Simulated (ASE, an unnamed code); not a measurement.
# A ladder of settings on 1/2<110> screw dislocation dipole in ZrC (520 atoms), part 2 of 2

Aim: see how far forces, energy and pressure of 1/2<110> screw dislocation dipole in ZrC (520 atoms) move when the settings change, and what each change costs. A setting counts as converged where the r.m.s. difference of forces stays under 1 % of the r.m.s. force.

unnamed code; Kohn-Sham DFT, PBE, PAW (set soft_2), plane waves.

The cell: 260 Zr and 260 C. The cell is under 6 Å thick along one periodic direction. The host structure and its lattice constant were typed by rule, without a check against the phase diagram.

So far. Step 4 (Support functions low): Forces differ from the reference by 0.60 meV/Å r.m.s., 0.14 % of their size, well within a tolerance of 1 %; the energy by -1.6 meV/atom. Step 5 (Cutoff 200 eV): Forces differ from the reference by 74 meV/Å r.m.s., 17 % of their size, far over a tolerance of 1 %; the energy by +1336 meV/atom and the pressure by -5.7 GPa. The setting is coarser than the default on purpose.

**6. What each setting buys**

Differences are against the plane-wave reference (Kohn-Sham DFT, PBE, PAW (set soft_2), plane waves), whose r.m.s. force component is 0.430 eV/Å. Energies are set beside the reference only for runs with its functional, potentials and electron count. The program adds a Pulay correction for the finite basis to its stress, so pressure follows the cutoff otherwise than in a code without one. Times are for 1 × NVIDIA GB200 with 32 threads of Arm Neoverse V2, shared host. The reference's time includes the DOS and grids, which some other runs skip.

```tsv
run	Δ force, r.m.s. (meV/Å)	share of r.m.s. force (%)	Δ energy (meV/atom)	Δ pressure (GPa)	cycles	time	host memory (GiB)
reference	-	-	-	-	14	64 s	18
Γ point alone	386	89.8	604	4.72	10	11 s	5.4
support functions low	0.603	0.140	-1.63	0.0048	11	40 s	2.9
cutoff 200 eV	74.2	17.3	1336	-5.71	14	23 s	11
```

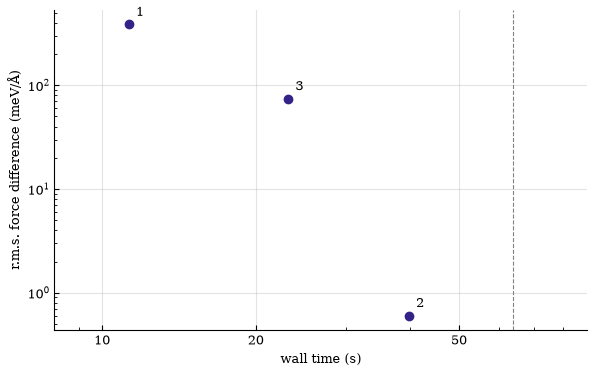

Force difference from the reference against wall time; the dashed line marks the reference's time. Points: 1 Γ point alone; 2 support functions low; 3 cutoff 200 eV.

**7. The reference in detail**

With the settings judged, the reference run is read for its physics.

Neighbours are counted within 3.08 Å (C-Zr), cutoffs set anew for this text.

Length of the force by element and coordination:

```tsv
element	coordination	atoms	mean length of the force (eV/Å)	spread	least	most
C	all	260	0.479	0.372	0.0735	4.86
C	6	258	0.475	0.369	0.0735	4.86
C	7	2	0.942	0.486	0.456	1.43
Zr	all	260	0.641	0.575	0.0447	4.76
Zr	6	258	0.622	0.527	0.0446	4.76
Zr	7	2	3.12	0.963	2.16	4.08
```

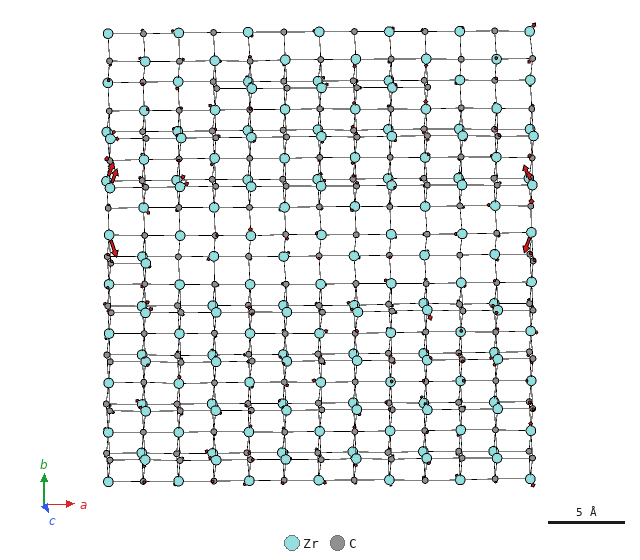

Forces as arrows; the longest in the cell is 4.86 eV/Å. Drawn is a stretch of 28 Å of the 61 Å that the cell measures along a and a slice 4 Å thick, seen along the normal of the ab plane.

Intrinsic-atomic-orbital charges by element and coordination:

```tsv
element	coordination	atoms	mean charge (e)	spread	least	most
C	all	260	-0.751	0.0103	-0.761	-0.655
C	6	258	-0.752	-	-0.761	-0.681
C	7	2	-0.669	0.0141	-0.683	-0.655
Zr	all	260	0.751	0.0106	0.676	0.766
Zr	6	258	0.752	-	0.689	0.766
Zr	7	2	0.688	0.0115	0.676	0.699
```

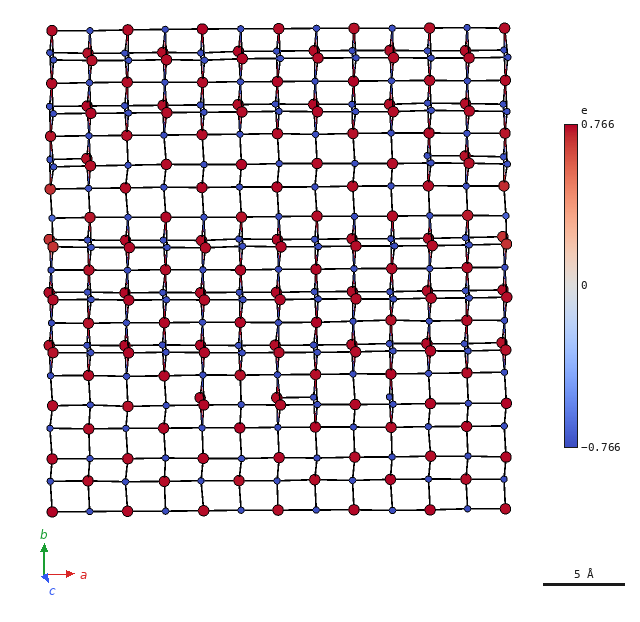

Atoms coloured by intrinsic-atomic-orbital charge. Drawn is a stretch of 28 Å of the 61 Å that the cell measures along a and a slice 4 Å thick, seen along the normal of the ab plane.

Density of states as counts of states in windows of 1 eV (from the Fermi level), total and some projections:

```tsv
from (eV)	to (eV)	total	Zr d	C p	C s	Zr s
-18	-12	0.0	0.0	0.0	0.0	0.0
-12	-11	6.1	0.0	0.0	2.4	3.6
-11	-10	80.2	10.9	1.0	39.4	26.6
-10	-9	339.1	85.2	2.9	205.6	33.1
-9	-8	94.6	14.3	0.7	70.4	4.1
-8	-6	0.0	0.0	0.0	0.0	0.0
-6	-5	10.7	4.2	4.7	0.2	1.5
-5	-4	149.5	55.7	71.2	3.3	17.2
-4	-3	254.6	85.9	136.0	4.6	22.0
-3	-2	725.8	298.9	389.8	8.4	6.2
-2	-1	307.3	137.9	158.5	2.4	1.0
-1	0	115.5	39.0	72.2	0.6	0.2
0	1	104.7	52.8	47.0	1.2	0.6
1	2	163.7	114.0	42.0	2.5	1.3
2	3	218.2	161.9	44.4	3.6	2.7
```

The curve was stored every 0.10 eV, coarse against its broadening of 0.08 eV, so these counts are rough.

Between -26 and -18 eV lie 387 more states.

The stored curve holds about 2471 of the 4160 electrons; the rest, give or take the few that broadening carries across the Fermi level, lie in deeper levels below its range.

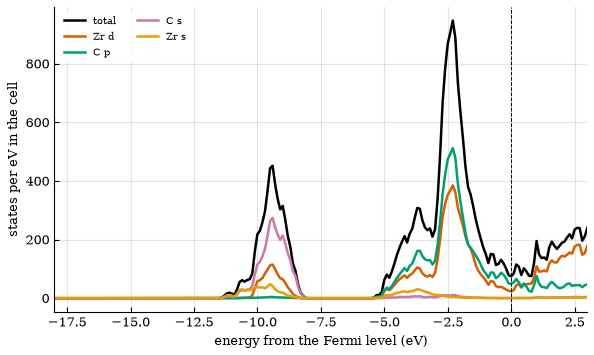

Total and projected density of states, with the broadening of the input.

Not all projections were asked for or kept, so they needn't add up to the total.

The levels nearest the highest filled one (over half full), pooled over k-points and spins:

```tsv
level less the highest filled one (eV)	occupation
-0.032	1.62
-0.0262	1.54
-0.0188	1.43
-0.0068	1.21
-0.0031	1.14
0	1.08
0.0115	0.849
0.0191	0.705
0.0234	0.629
0.0287	0.541
0.0341	0.461
0.0451	0.323
```

Mean intrinsic-atomic-orbital charges: C -0.75, Zr +0.75 e. Within 0.4 eV of the Fermi level the largest share is C p (62 % of the projected weight).

**8. Structure statistics**

Bonds and neighbours are counted at the geometry of the runs.

Density 6.61 g/cm³, 12.96 Å³ an atom.

Pair distribution functions g(r), in bins of 0.2 Å:

```tsv
r (Å)	total	C-C	C-Zr	Zr-Zr
1.90	0.02	0.00	0.03	0.00
2.10	0.06	0.00	0.12	0.00
2.30	4.56	0.00	9.15	0.00
2.50	0.95	0.00	1.89	0.00
2.70	0.02	0.00	0.05	0.00
2.90	0.03	0.04	0.01	0.04
3.10	0.13	0.22	0.00	0.28
3.30	5.06	10.16	0.00	10.08
3.50	0.38	0.74	0.01	0.76
3.70	0.02	0.04	0.01	0.02
3.90	0.14	0.02	0.27	0.02
4.10	2.29	0.01	4.56	0.02
4.30	0.07	0.03	0.10	0.03
4.50	0.26	0.48	0.01	0.53
4.70	0.91	1.81	0.04	1.75
4.90	0.28	0.46	0.10	0.47
5.10	1.30	0.02	2.58	0.02
5.30	2.88	0.05	5.72	0.04
5.50	0.35	0.22	0.46	0.26
5.70	2.56	5.10	0.05	5.07
5.90	1.00	1.98	0.02	1.97
6.10	0.06	0.10	0.01	0.11
6.30	0.04	0.07	0.02	0.07
6.50	0.36	0.70	0.03	0.68
6.70	1.02	1.93	0.10	1.94
6.90	0.83	0.15	1.51	0.16
7.10	2.17	0.22	4.13	0.21
7.30	1.03	1.65	0.41	1.65
```

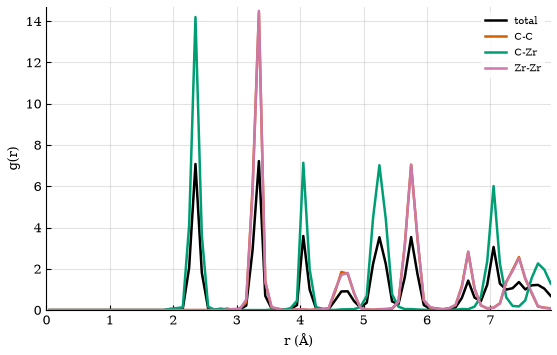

Pair distribution functions.

Bonds by pair of elements; cutoffs follow the first minimum of g(r), held within bounds set by covalent radii, and pairs that aren't listed don't count as bonded (cutoffs were set anew for this text, so counts can differ from the run's own analysis):

```tsv
pair A-B	cutoff (Å)	bonds	mean length (Å)	spread (Å)	shortest (Å)	B about A	A about B
C-Zr	3.08	1562	2.35	0.073	1.91	6.01	6.01
```

How many atoms have how many bonded neighbours:

```tsv
element	mean	6	7
C	6.01	258	2
Zr	6.01	258	2
```

Bond angles, per cent of each kind in bins of 5°:

```tsv
angle (°)	Zr-C-Zr	C-Zr-C
60–65	0.1	0.1
65–70	0.0	0.1
70–75	0.2	0.1
75–80	0.1	0.1
80–85	0.6	0.6
85–90	39.4	39.4
90–95	38.8	38.7
95–100	0.5	0.6
100–105	0.2	0.2
105–110	0.1	0.1
110–115	0.1	0.0
115–120	0.1	0.1
120–125	0.0	0.0
125–130	0.0	0.0
130–135	0.0	0.0
135–140	0.0	0.0
140–145	0.1	0.1
145–150	0.1	0.1
150–155	0.0	0.0
155–160	0.0	0.0
160–165	0.0	0.0
165–170	0.0	0.0
170–175	0.2	0.3
175–180	19.6	19.6
```

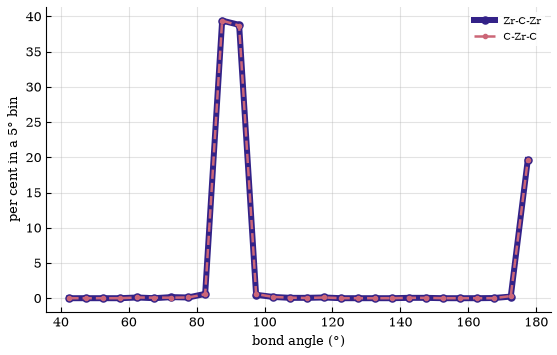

Distributions of the most common bond angles.

Bond angles (no mean is given where the spread exceeds 20°):

```tsv
angle	count	mean (°)	spread (°)
Zr-C-Zr	3912	-	-
C-Zr-C	3912	-	-
```

Bond length by coordination (bonds to H left out):

```tsv
element	coordination	atoms	mean bond length (Å)
C	6	258	2.35
C	7	2	2.51
Zr	6	258	2.35
Zr	7	2	2.51
```

Counting bonds as in the table, 99 % of C atoms have 6 and 99 % of Zr atoms have 6 bonded neighbours.

The surroundings of Zr113, which has 7 bonded neighbours where the commonest count for Zr is 6, nearest first, numbered as they follow in the input and with coordinates relative to it.

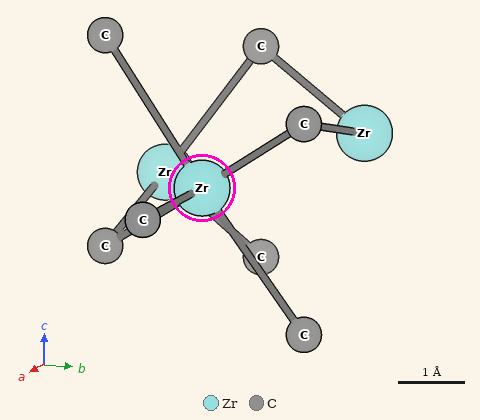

The atoms of the table, within 3.0 Å (arrows a, b, c point along x, y, z); some may hide others; the central atom is ringed.

```tsv
atom	x	y	z	distance (Å)	bonds	intrinsic-atomic-orbital charge (e)	Fx	Fy	Fz (eV/Å)
Zr113	0.00	0.00	0.00	0.00	7	0.68	2.41	2.98	1.41
C112	0.04	-1.59	-1.05	1.91	6	-0.68	0.36	-4.17	-2.47
C114	0.00	1.69	1.16	2.05	6	-0.71	0.51	1.69	1.16
C92	2.41	0.02	0.03	2.41	6	-0.73	-0.41	0.64	0.52
C114	0.00	1.69	-2.16	2.74	6	-0.71	0.51	1.69	1.16
C112	0.04	-1.59	2.27	2.77	6	-0.68	0.36	-4.17	-2.47
C132	-2.30	0.02	-1.59	2.80	7	-0.68	0.20	1.08	-0.91
Zr131	-2.34	-1.59	-0.41	2.85	6	0.69	-1.46	-3.93	1.08
C132	-2.30	0.02	1.73	2.88	7	-0.68	0.20	1.08	-0.91
Zr133	-2.35	1.72	0.50	2.95	6	0.71	-0.81	2.22	-0.06
```

The column of bonds counts only the pairs C-Zr within 3.08 Å; other neighbours, such as metal atoms beside each other in a compound, aren't counted, and periodic images can show an atom twice.

**9. What came out**

```json
{
  "free energy per atom": "-2218.1888 eV/atom",
  "density": "6.613 g/cm³",
  "pressure": "3.169 GPa",
  "r.m.s. force component": "0.43 eV/Å",
  "wall time of the 4 DFT runs": "2.3 min"
}
```

In words: No finished run tests a higher cutoff or a denser k-mesh on its own, so convergence there is open, and in a cell without a clear gap sampling can be the largest error. Of the numerical variants, support functions low (0.14 %) stays within 1 % of the reference; cutoff 200 eV (17 %) and Γ point alone (90 %) lie over 1 %. Differences between support functions and plane waves include what basis error the plane-wave run still has.

28 levels are partly filled, by over 2 % (on the run's k-points): at this level the cell shows no clear gap. Levels of broken or missing bonds inside a gap of the host would look the same. Counting bonds as in the table, 99 % of C atoms have 6 and 99 % of Zr atoms have 6 bonded neighbours.

Caveats: The geometry was built by rule, was displaced at random and isn't relaxed at this level: its force components are 0.43 eV/Å r.m.s. The pressure of 3.2 GPa belongs to a cell and atoms that aren't relaxed at this level.

[Logs are printed without paths, hosts, clocks, repeated set-up lines and the standing remarks that a program may print on its own settings, such as how far it seeks lower states.]

[Hosts, paths, dates, database ids (printed as entryN), source tags and the programs' standing remarks are cut or masked in the printed files.]
